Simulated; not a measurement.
# CH₃ClF₂MoOS (SMILES C[O][Mo]([F])([F])(=[S])[Cl]): what the fields show

The calculation's input:

```
crystal:
  periodic: [false, false, false]
  atoms:
    - {symbol: C, position_ang: [0.402310, -1.869109, 0.103637]}
    - {symbol: Cl, position_ang: [1.895961, 1.026762, -0.373540]}
    - {symbol: F, position_ang: [-2.085853, 0.869004, -0.730915]}
    - {symbol: F, position_ang: [-0.309443, 2.570987, -1.147257]}
    - {symbol: Mo, position_ang: [-0.396845, 1.115947, -0.017857]}
    - {symbol: O, position_ang: [-0.252262, -0.662633, 0.313400]}
    - {symbol: S, position_ang: [-0.627066, 1.965040, 1.864756]}
    - {symbol: H, position_ang: [1.460836, -1.653786, -0.132435]}
    - {symbol: H, position_ang: [0.341363, -2.477196, 1.019235]}
    - {symbol: H, position_ang: [-0.058673, -2.414137, -0.735296]}
basis:
  gaussian:
    orbitals: def2-SVPD
hamiltonian:
  xc: {name: PBE0}
output: {forces: true, orbitals: {seedname: orbitals}}
```

Launched as:

```sh
dft run input.yaml --threads 2 --pin off --max-ram 6090MiB --events-out events.jsonl --progress --plain --runs-dir runs
```

Geometry: PBE0-D4/def2-SVP; core potentials replace the inner electrons of Mo.

Method: isolated molecule in a Gaussian basis; Kohn-Sham density functional theory, functional PBE0.

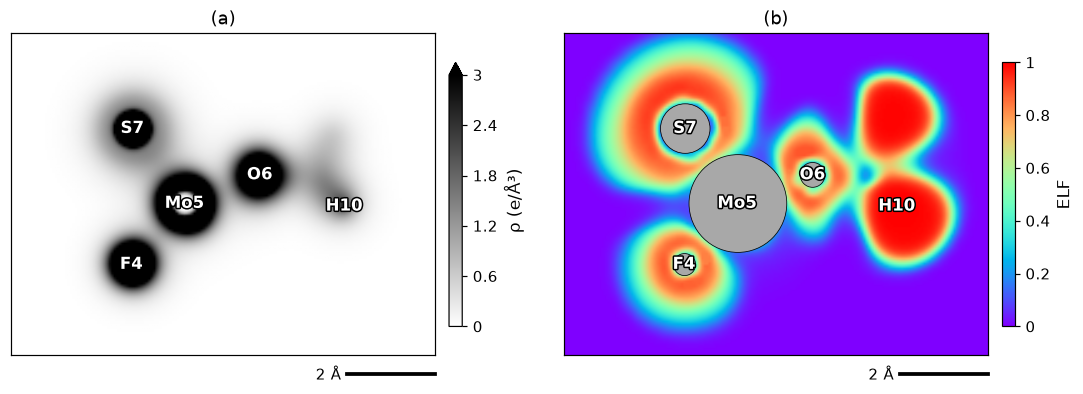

Figure 1. (a) electron density; (b) ELF on the plane of atoms O6, Mo5 and S7. Grey discs cover the atomic cores in the ELF map.

### What does the map show?

The section cuts through F, Mo, O, S and H sites. Mo–O (1.81 Å): the density is about 1.3 e/Å³ at the midpoint; the ELF peaks at about 0.80 in the valence shell of O, 0.5 Å from its nucleus, and drops to about 0.25 between the two atoms. Mo–F (1.84 Å): the density is about 1.1 e/Å³ at the midpoint; the ELF peaks at about 0.80 in the valence shell of F, 0.5 Å from its nucleus, and drops to about 0.25 between the two atoms. Mo–S (2.08 Å): the density is about 1.1 e/Å³ at the midpoint; the ELF peaks at about 0.75 in the valence shell of S, 0.8 Å from its nucleus, and is about 0.50 at the midpoint.

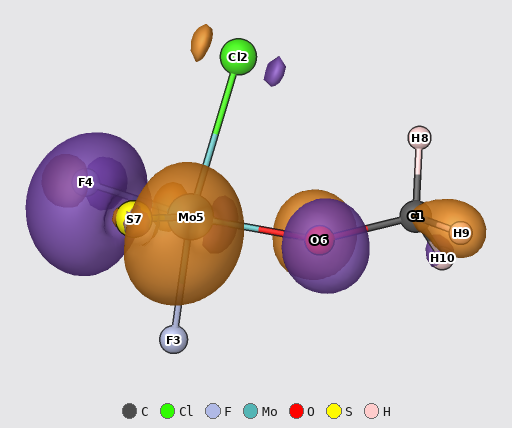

Figure 2. The HOMO at ±0.15 Å⁻³ᐟ² (orange and purple are the two phases), seen across its widest extent.

### Where does this orbital lie, and at what energy?

Its weight (Hirshfeld) is mainly on S7 (about 60 %), O6 (about 15 %) and Mo5 (about 10 %). Its energy is −8.65 eV.

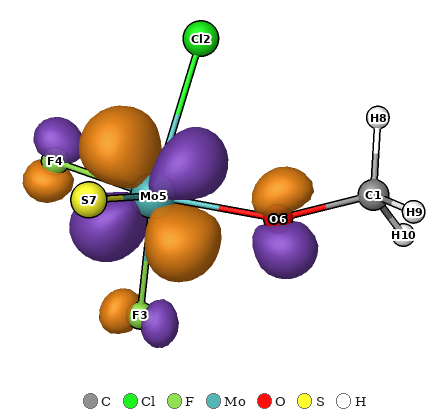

Figure 3. The LUMO at ±0.2 Å⁻³ᐟ² (orange and purple are the two phases), seen across its widest extent.

### Describe this orbital and give its energy.

Its weight (Hirshfeld) is mainly on Mo5 (about 65 %), O6 (about 10 %) and F4 (about 5 %). Its energy is −4.00 eV.

The run behind this (10 atoms in its input) took 12 s (wall time) on 2 threads of Intel Xeon Platinum 8488C (Sapphire Rapids). The host was shared, and the program was a development build.
